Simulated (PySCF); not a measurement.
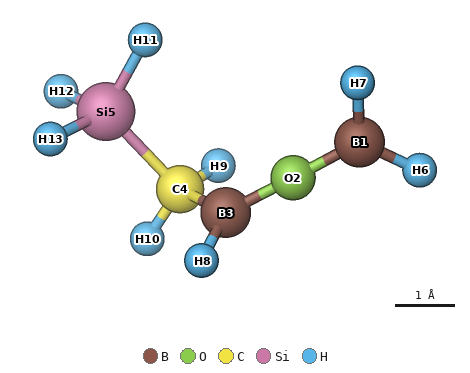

Fig. 1: The input geometry of the first run (ball-and-stick view, seen at a tilt; atoms are numbered from 1 in the order of the input). Bond lengths as drawn: B–C 1.56 Å, B–H 1.21 Å, B–O 1.33 to 1.34 Å, C–H 1.10 Å, C–Si 1.89 Å and H–Si 1.49 Å.

## CH8B2OSi: one change and its effect

System: CH8B2OSi, SMILES BOBC[SiH3].
Method of the first run: GIAO PBE0/STO-3G NMR shielding, non-relativistic, gas phase (PySCF 2.14.0).

The geometry comes from this level: PBE0-D3(BJ)/def2-SVP. Text and figures count atoms from 1; the logs count them from 0 in places.

**Input file, the first run**
```
{"job": {"kind": "nmr", "xc": "PBE0", "basis": "STO-3G", "pop": true}, "charge": 0, "multiplicity": 1}
B      2.474595     1.137933     0.647321
O      1.465434     0.269966     0.613450
B      0.434017    -0.589122     0.560309
C     -0.631521    -0.486410    -0.572721
Si    -2.092533     0.580608    -0.021772
H      3.508777     0.849385     0.087092
H      2.322332     2.185865     1.234707
H      0.355804    -1.407570     1.451720
H     -0.225328    -0.026644    -1.488928
H     -1.049296    -1.476848    -0.816303
H     -1.635933     1.972560     0.276420
H     -3.124901     0.638514    -1.101478
H     -2.724161     0.016134     1.209754
```

The first line tells a small driver script what to run in PySCF; the rest is the geometry in Å.

Launched with:
```bash
OMP_NUM_THREADS=1 python <driver script> task.json out
```

Hardware: 1 CPU thread, shared host.

**Output (the first run)**
```
coarse grid: 10928 points
cycle   1  E = -451.5817892152  dE =  5.666e-02  |g| = 5.013e-01  |ddm| = 4.106e+00
cycle   2  E = -451.4404765208  dE =  1.413e-01  |g| = 9.428e-01  |ddm| = 1.558e+00
cycle   3  E = -451.6634081290  dE = -2.229e-01  |g| = 7.810e-02  |ddm| = 9.234e-01
cycle   4  E = -451.6651396095  dE = -1.731e-03  |g| = 2.267e-02  |ddm| = 1.249e-01
cycle   5  E = -451.6652809573  dE = -1.413e-04  |g| = 3.148e-03  |ddm| = 2.866e-02
cycle   6  E = -451.6652847730  dE = -3.816e-06  |g| = 4.173e-04  |ddm| = 5.627e-03
final grid: 99736 points
cycle   7  E = -451.6378249199  dE = -6.592e-07  |g| = 7.968e-03  |ddm| = 1.757e-02
cycle   8  E = -451.6378052960  dE =  1.962e-05  |g| = 1.174e-02  |ddm| = 2.149e-02
cycle   9  E = -451.6378430253  dE = -3.773e-05  |g| = 5.200e-04  |ddm| = 1.268e-02
cycle  10  E = -451.6378431167  dE = -9.143e-08  |g| = 1.088e-04  |ddm| = 8.434e-04
cycle  11  E = -451.6378431200  dE = -3.305e-09  |g| = 2.586e-05  |ddm| = 1.407e-04
cycle  12  E = -451.6378431202  dE = -1.818e-10  |g| = 3.028e-06  |ddm| = 3.209e-05
converged SCF energy = -451.6378431202

GIAO shielding tensors (ppm)
atom      isotropic    diamagn.    paramagn.     s11        s22        s33       span
  0 B       88.655     199.677    -111.022     55.329     77.236    133.401     78.072
  1 O      156.957     385.817    -228.860    -59.986    240.257    290.602    350.588
  2 B       85.336     200.979    -115.643     37.043     90.089    128.878     91.835
  3 C      235.149     247.231     -12.082    225.378    232.279    247.791     22.413
  4 Si     583.039     868.643    -285.605    561.608    565.732    621.776     60.168
  5 H       27.547      30.529      -2.982     27.208     27.303     28.129      0.921
  6 H       27.560      31.339      -3.779     27.044     27.231     28.404      1.359
  7 H       27.470      31.850      -4.380     24.994     26.373     31.042      6.047
  8 H       32.335      32.656      -0.322     27.235     29.142     40.627     13.392
  9 H       31.971      31.077       0.894     26.996     28.556     40.360     13.364
 10 H       30.982      32.137      -1.155     26.919     29.096     36.932     10.014
 11 H       30.742      29.934       0.808     27.278     27.839     37.110      9.832
 12 H       30.831      30.887      -0.056     27.091     28.411     36.991      9.899
```

The input of the second run differs as follows (lines with − go, lines with + come):
```diff
-"basis": "STO-3G"
+"basis": "6-31G"
```

How does the second run compare with the first run?

The total energy of the second run is 3347.3 kcal/mol lower, which measures the change of settings and not a stability. The HOMO goes from −6.38 to −8.34 eV. The LUMO goes from 2.82 to −0.27 eV. The dipole moment goes from 0.94 to 0.87 D. Of all shieldings, the largest change is that of O2, by −134.6 ppm. The number of SCF iterations is the same. The basis functions go from 37 to 65.

**Output (the second run)**
```
coarse grid: 10928 points
cycle   1  E = -456.9402910566  dE =  2.658e-01  |g| = 5.981e-01  |ddm| = 3.040e+00
cycle   2  E = -456.8034247744  dE =  1.369e-01  |g| = 1.022e+00  |ddm| = 1.123e+00
cycle   3  E = -457.0138230489  dE = -2.104e-01  |g| = 1.002e-01  |ddm| = 7.645e-01
cycle   4  E = -457.0158431320  dE = -2.020e-03  |g| = 3.586e-02  |ddm| = 1.074e-01
cycle   5  E = -457.0161800042  dE = -3.369e-04  |g| = 4.389e-03  |ddm| = 3.822e-02
cycle   6  E = -457.0161870705  dE = -7.066e-06  |g| = 9.604e-04  |ddm| = 7.289e-03
final grid: 99736 points
cycle   7  E = -456.9720299054  dE = -5.042e-06  |g| = 7.070e-03  |ddm| = 1.416e-02
cycle   8  E = -456.9720170880  dE =  1.282e-05  |g| = 1.082e-02  |ddm| = 1.360e-02
cycle   9  E = -456.9720416237  dE = -2.454e-05  |g| = 1.053e-03  |ddm| = 8.036e-03
cycle  10  E = -456.9720419022  dE = -2.785e-07  |g| = 2.046e-04  |ddm| = 1.160e-03
cycle  11  E = -456.9720419122  dE = -1.000e-08  |g| = 3.451e-05  |ddm| = 1.827e-04
cycle  12  E = -456.9720419125  dE = -2.979e-10  |g| = 5.124e-06  |ddm| = 5.022e-05
converged SCF energy = -456.9720419125

GIAO shielding tensors (ppm)
atom      isotropic    diamagn.    paramagn.     s11        s22        s33       span
  0 B       75.263     194.964    -119.701     30.038     77.231    118.519     88.481
  1 O       22.398     400.884    -378.486   -105.292     50.924    121.562    226.854
  2 B       74.185     194.209    -120.024     21.883     85.666    115.006     93.124
  3 C      193.523     254.109     -60.586    179.642    189.450    211.478     31.836
  4 Si     497.150     881.450    -384.300    473.134    489.091    529.226     56.092
  5 H       26.189      29.154      -2.965     25.778     26.048     26.742      0.964
  6 H       26.173      29.648      -3.475     25.604     25.997     26.918      1.314
  7 H       26.173      29.378      -3.205     23.711     25.162     29.647      5.936
  8 H       32.094      31.925       0.168     27.602     29.602     39.077     11.475
  9 H       31.805      30.892       0.913     27.232     29.154     39.029     11.797
 10 H       28.927      29.584      -0.658     25.072     27.462     34.246      9.174
 11 H       28.817      29.016      -0.199     25.616     26.427     34.409      8.793
 12 H       28.811      29.058      -0.247     25.494     26.813     34.125      8.631
```

**The two runs side by side**

| quantity | the first run | the second run |
| --- | --- | --- |
| outcome | converged | converged |
| total energy (hartree) | −451.637843 | −456.972042 |
| HOMO (eV) | −6.38 | −8.34 |
| LUMO (eV) | 2.82 | −0.27 |
| dipole moment (D) | 0.94 | 0.87 |
| shielding of B1 (ppm) | 88.7 | 75.3 |
| shielding of O2 (ppm) | 157.0 | 22.4 |
| shielding of B3 (ppm) | 85.3 | 74.2 |
| shielding of C4 (ppm) | 235.1 | 193.5 |
| shielding of Si5 (ppm) | 583.0 | 497.2 |
| shielding of H11 (ppm) | 31.0 | 28.9 |
| shielding of H13 (ppm) | 30.8 | 28.8 |
| SCF iterations | 12 | 12 |
| basis functions | 37 | 65 |
| wall time (shared host) | 2.4 s | 4.4 s |

Hardware used for the timed runs behind this: one thread of Arm Neoverse V2. The machines were shared with other jobs.
